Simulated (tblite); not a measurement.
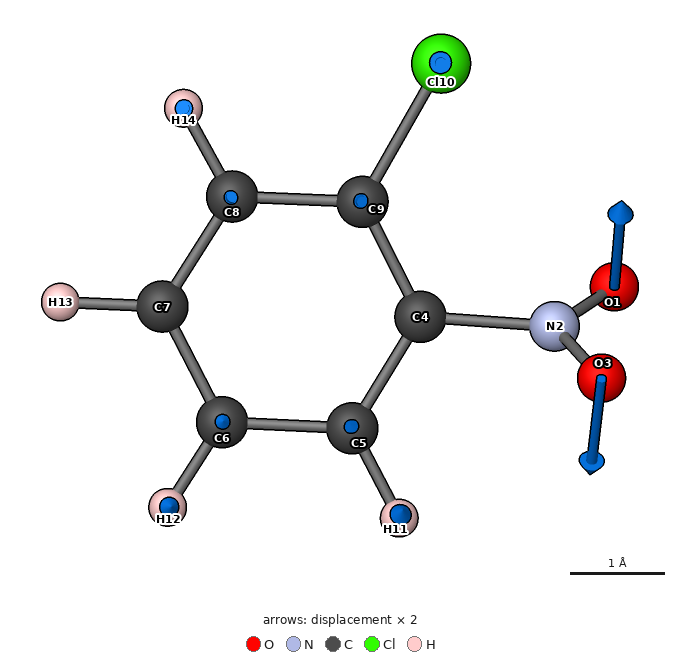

A relaxation of C6H4ClNO2. The starting structure is drawn; blue arrows show the displacements, magnified 2 times. The two geometries are superimposed by the best rigid fit.

The picture is a ball-and-stick view, seen at a tilt.

Level of theory: GFN2-xTB geometry optimisation, gas phase (tblite). 

> Which element moves most?

Oxygen: up to 0.79 Å, against 0.16 Å for chlorine.

> Describe the change and its energy.

The energy falls by 5.91 kcal/mol in 53 geometry steps. The largest move after the best rigid fit is that of O3, 0.79 Å. By element the largest moves are O 0.79 Å, Cl 0.16 Å, H 0.15 Å, C 0.08 Å, N 0.03 Å. Among the contacts that change: N2–O3 1.258 → 1.212 Å, O1–N2 1.235 → 1.208 Å, C7–C8 1.406 → 1.382 Å, C5–C6 1.397 → 1.379 Å. Among the angles between lasting bonds that change: C4–C5–H11 121.2° → 118.1°, N2–C4–C9 120.5° → 122.8°, C9–C8–H14 120.9° → 118.8°. Among other motions, torsion angles change about N2–C4 by about 45°.

Cost: the GFN2-xTB geometry optimisation behind this (14 atoms in its input) took 0.43 s (wall time) on one thread of Arm Neoverse V1, with a peak memory of 0.18 GiB. The host was shared with other jobs, which can slow a run.
